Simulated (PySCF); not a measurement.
**C3H9NO2Si: NMR shielding calculation**

System: C3H9NO2Si, SMILES C[Si]1(N)OCCO1.
Method: GIAO PBE0/ANO-RCC-VDZP NMR shielding, non-relativistic, gas phase (PySCF 2.14.0).

The geometry comes from this level: GFN2-xTB. Figures and captions count atoms from 1; the log counts them from 0 in places.

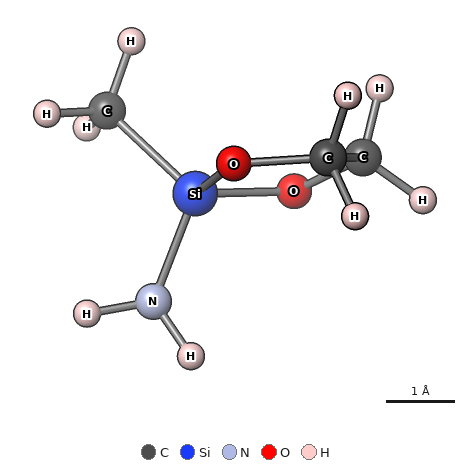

*The structure (ball-and-stick view, seen at a tilt).*

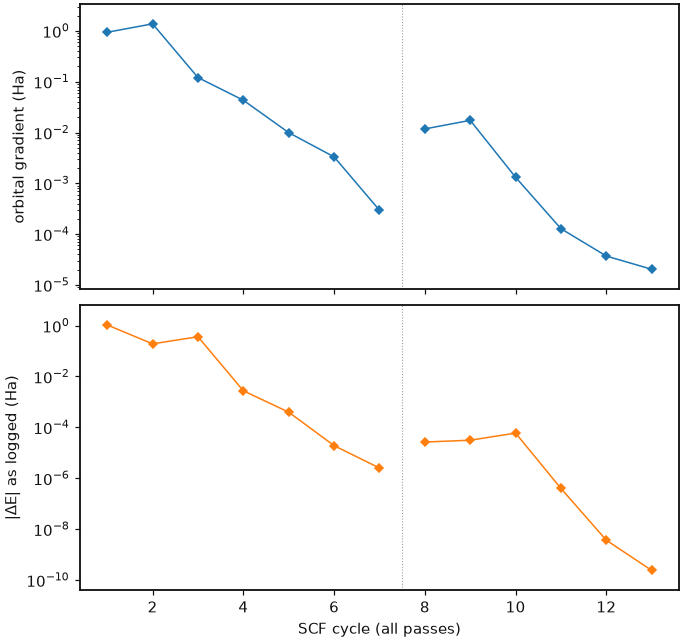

*Convergence of the self-consistent field: orbital gradient and size of the energy change against the SCF cycle. The dotted line marks the change from a coarse to the final integration grid.*

The first 7 cycles use a coarse grid, the final grid takes over at cycle 8, and the field converges after 13 cycles in all.

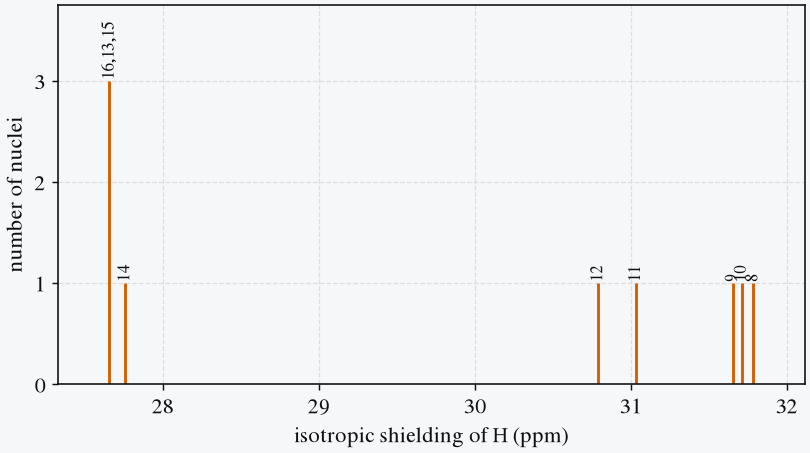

*Isotropic shieldings of the hydrogen nuclei in this fixed geometry, labelled by atom number; shielding grows to the right, so chemical shift grows to the left.*

The least shielded is H16 (27.6 ppm), the most shielded H8 (31.8 ppm).

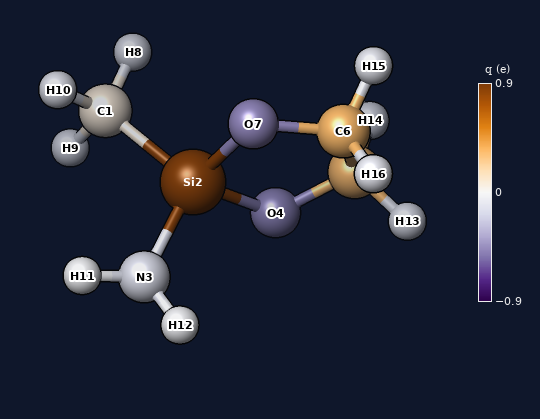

*Mulliken charges, as the colour of each atom (ball-and-stick view, seen at a tilt; atoms are numbered from 1 in the order of the input).*

By element: C +0.09 to +0.34, Si +0.85, N −0.12, O −0.48 to −0.47 and H −0.08 to −0.02 e.

These pictures come from the run below.

**The input**
```
{"job": {"kind": "nmr", "xc": "PBE0", "basis": "ANO-RCC-VDZP", "pop": true}, "charge": 0, "multiplicity": 1}
C      1.946321    -1.108933    -0.114691
Si     0.573581     0.184028    -0.202494
N      1.209175     1.611200    -0.912715
O     -0.766317    -0.221843    -1.068110
C     -1.882398    -0.416505    -0.255909
C     -1.578229     0.179207     1.137819
O     -0.195689     0.324078     1.256197
H      1.589018    -2.068041     0.245004
H      2.382040    -1.257374    -1.095097
H      2.735049    -0.776890     0.549967
H      2.164887     1.871275    -0.755643
H      0.629572     2.416173    -1.081859
H     -2.744300     0.072368    -0.717233
H     -2.084778    -1.490411    -0.177057
H     -1.939094    -0.473433     1.936771
H     -2.046434     1.164045     1.243639
```

The first line tells a small driver script what to run in PySCF; the rest is the geometry in Å.

Launched with:
```bash
OMP_NUM_THREADS=1 python <driver script> task.json out
```

**What the program printed**
```
coarse grid: 13696 points
cycle   1  E = -613.8685472968  dE =  1.060e+00  |g| = 9.375e-01  |ddm| = 5.458e+00
cycle   2  E = -613.6766446231  dE =  1.919e-01  |g| = 1.373e+00  |ddm| = 1.953e+00
cycle   3  E = -614.0416842246  dE = -3.650e-01  |g| = 1.205e-01  |ddm| = 1.219e+00
cycle   4  E = -614.0444253694  dE = -2.741e-03  |g| = 4.314e-02  |ddm| = 1.324e-01
cycle   5  E = -614.0448202390  dE = -3.949e-04  |g| = 9.932e-03  |ddm| = 3.962e-02
cycle   6  E = -614.0448393374  dE = -1.910e-05  |g| = 3.314e-03  |ddm| = 1.086e-02
cycle   7  E = -614.0448418563  dE = -2.519e-06  |g| = 2.956e-04  |ddm| = 3.264e-03
final grid: 127312 points
cycle   8  E = -614.0397300384  dE = -2.646e-05  |g| = 1.176e-02  |ddm| = 4.217e-02
cycle   9  E = -614.0396988089  dE =  3.123e-05  |g| = 1.735e-02  |ddm| = 2.120e-02
cycle  10  E = -614.0397582460  dE = -5.944e-05  |g| = 1.314e-03  |ddm| = 1.321e-02
cycle  11  E = -614.0397586410  dE = -3.950e-07  |g| = 1.280e-04  |ddm| = 1.371e-03
cycle  12  E = -614.0397586446  dE = -3.649e-09  |g| = 3.706e-05  |ddm| = 1.624e-04
cycle  13  E = -614.0397586449  dE = -2.374e-10  |g| = 2.036e-05  |ddm| = 4.865e-05
converged SCF energy = -614.0397586449

GIAO shielding tensors (ppm)
atom      isotropic    diamagn.    paramagn.     s11        s22        s33       span
  0 C      195.271     239.103     -43.832    186.050    195.360    204.402     18.352
  1 Si     408.410     892.270    -483.860    391.947    412.259    421.023     29.076
  2 N      234.401     304.627     -70.226    208.205    216.347    278.652     70.447
  3 O      292.380     388.844     -96.464    237.578    286.764    352.799    115.221
  4 C      126.502     238.146    -111.644     94.539    116.217    168.748     74.209
  5 C      126.063     237.819    -111.755     93.779    116.153    168.258     74.480
  6 O      284.400     389.885    -105.485    223.388    278.575    351.237    127.849
  7 H       31.786      29.863       1.923     27.098     29.491     38.769     11.671
  8 H       31.654      29.095       2.558     27.183     29.202     38.576     11.392
  9 H       31.711      29.390       2.321     27.554     29.326     38.254     10.700
 10 H       31.033      31.322      -0.289     24.484     27.337     41.278     16.794
 11 H       30.791      31.604      -0.813     23.885     26.300     42.188     18.303
 12 H       27.662      29.445      -1.783     23.719     25.962     33.303      9.585
 13 H       27.759      30.133      -2.375     22.854     26.047     34.375     11.521
 14 H       27.682      29.579      -1.898     23.739     25.955     33.350      9.611
 15 H       27.630      29.908      -2.277     22.741     26.004     34.146     11.405
```

**Results in brief**

```json
{"quantity": "outcome", "value": "converged"}
{"quantity": "total energy", "value": "−614.039759 hartree"}
{"quantity": "HOMO", "value": "−7.30 eV"}
{"quantity": "LUMO", "value": "0.17 eV"}
{"quantity": "dipole moment", "value": "0.69 D"}
{"quantity": "isotropic shielding, C", "value": "126.1 to 195.3 ppm"}
{"quantity": "isotropic shielding, Si", "value": "408.4 ppm"}
{"quantity": "isotropic shielding, N", "value": "234.4 ppm"}
{"quantity": "isotropic shielding, O", "value": "284.4 to 292.4 ppm"}
{"quantity": "isotropic shielding, H", "value": "27.6 to 31.8 ppm"}
{"quantity": "hardware", "value": "1 CPU thread, shared host"}
{"quantity": "wall time", "value": "56 s"}
{"quantity": "peak memory", "value": "0.78 GiB"}
```

**Remarks**

Settings noted for this run: PBE0/ANO-RCC-VDZP.

Hardware: one thread of Arm Neoverse N1. The machine was shared with other jobs.
